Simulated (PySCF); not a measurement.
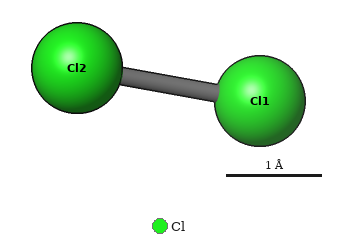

The structure (ball-and-stick view, seen at an oblique angle; atoms are numbered from 1 in the order of the input). Bond lengths as drawn: Cl–Cl 2.02 Å.

**Cl₂: NMR shielding calculation**

- system: Cl₂ (chlorine), SMILES ClCl
- method: GIAO wB97X/pcSseg-1 NMR shielding, non-relativistic, gas phase (PySCF 2.14.0)

The geometry comes from this level: GFN2-xTB. Figures and captions count atoms from 1; the log counts them from 0 in places.

The input:
```
{"job": {"kind": "nmr", "xc": "wB97X", "basis": "pcSseg-1", "pop": true}, "charge": 0, "multiplicity": 1}
Cl     1.009659    -0.003028    -0.002678
Cl    -1.006902     0.004296    -0.011471
```

The first line tells a small driver script what to run in PySCF; the rest is the geometry in Å.

Machine: 1 CPU thread, shared host.

Command:
```bash
OMP_NUM_THREADS=1 python <driver script> task.json out
```

The program's output:
```
coarse grid: 3248 points
cycle   1  E = -920.2808158105  dE =  7.140e-02  |g| = 2.270e-01  |ddm| = 1.399e+00
cycle   2  E = -920.2906185755  dE = -9.803e-03  |g| = 1.274e-01  |ddm| = 2.730e-01
cycle   3  E = -920.2942839440  dE = -3.665e-03  |g| = 8.178e-03  |ddm| = 9.903e-02
cycle   4  E = -920.2943106961  dE = -2.675e-05  |g| = 1.744e-03  |ddm| = 1.237e-02
cycle   5  E = -920.2943114415  dE = -7.454e-07  |g| = 4.610e-04  |ddm| = 2.343e-03
final grid: 23496 points
cycle   6  E = -920.3128612717  dE = -3.457e-05  |g| = 3.237e-03  |ddm| = 1.892e-02
cycle   7  E = -920.3128628134  dE = -1.542e-06  |g| = 1.740e-03  |ddm| = 4.756e-03
cycle   8  E = -920.3128632998  dE = -4.864e-07  |g| = 1.021e-04  |ddm| = 1.497e-03
cycle   9  E = -920.3128633019  dE = -2.147e-09  |g| = 2.741e-05  |ddm| = 9.867e-05
cycle  10  E = -920.3128633021  dE = -1.572e-10  |g| = 7.163e-06  |ddm| = 2.830e-05
```

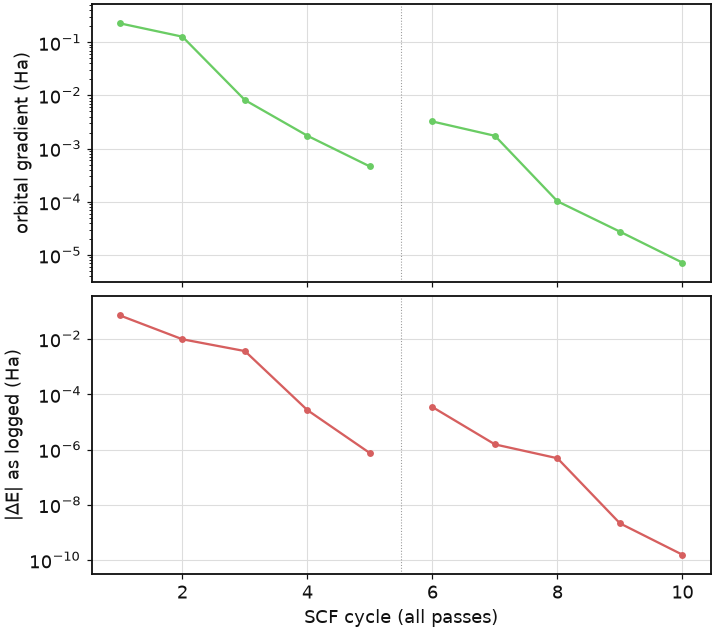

Convergence of the self-consistent field: orbital gradient and size of the energy change against the SCF cycle. The dotted line marks the change from a coarse to the final integration grid. The first 5 cycles use a coarse grid, the final grid takes over at cycle 6, and the field converges after 10 cycles in all.

```
converged SCF energy = -920.3128633021

GIAO shielding tensors (ppm)
atom      isotropic    diamagn.    paramagn.     s11        s22        s33       span
  0 Cl     580.007    1143.594    -563.586    292.129    292.138   1155.755    863.626
  1 Cl     580.007    1143.594    -563.587    292.128    292.138   1155.755    863.627
```

Key numbers:

| quantity | value |
| --- | --- |
| outcome | converged |
| total energy | −920.312863 hartree |
| HOMO | −11.38 eV |
| LUMO | −1.20 eV |
| dipole moment | 0.00 D |
| isotropic shielding, Cl | 580.0 ppm |
| wall time | 1 s |
| peak memory | 0.27 GiB |

Remarks:

Settings chosen away from the usual ones: wB97X/pcSseg-1.

Hardware used: one thread of Arm Neoverse V2. The machine was shared with other jobs.
